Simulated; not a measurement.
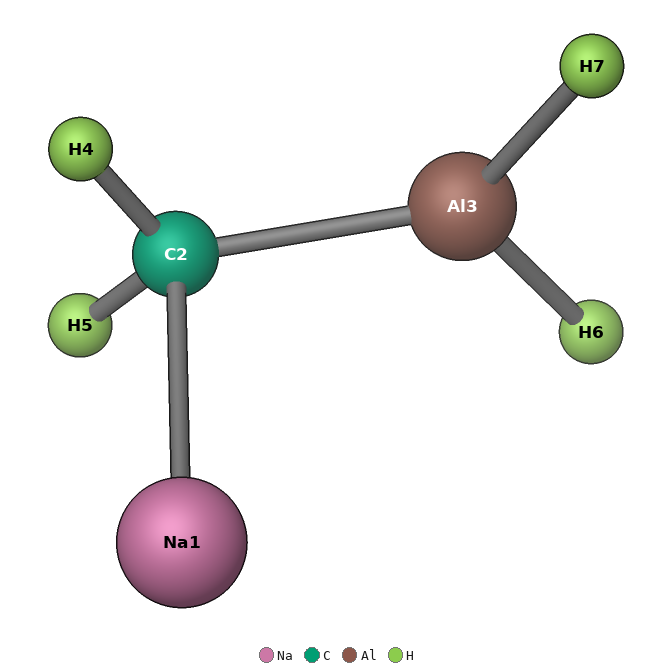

Numbered structure. The computed structure is the end point of a PBE-D4/def2-SVP optimisation. No frequency run is at hand to confirm it as a minimum.

Which atoms are bonded, and how long are the bonds?

```tsv
bond	length (Å)
Na1–C2	2.372
C2–Al3	1.892
C2–H4	1.112
C2–H5	1.112
Al3–H6	1.616
Al3–H7	1.616
```

The run behind this (7 atoms in its input) took 18 s of wall time on 2 threads of Intel Xeon Platinum 8488C. The host was shared, and the program was a development build.
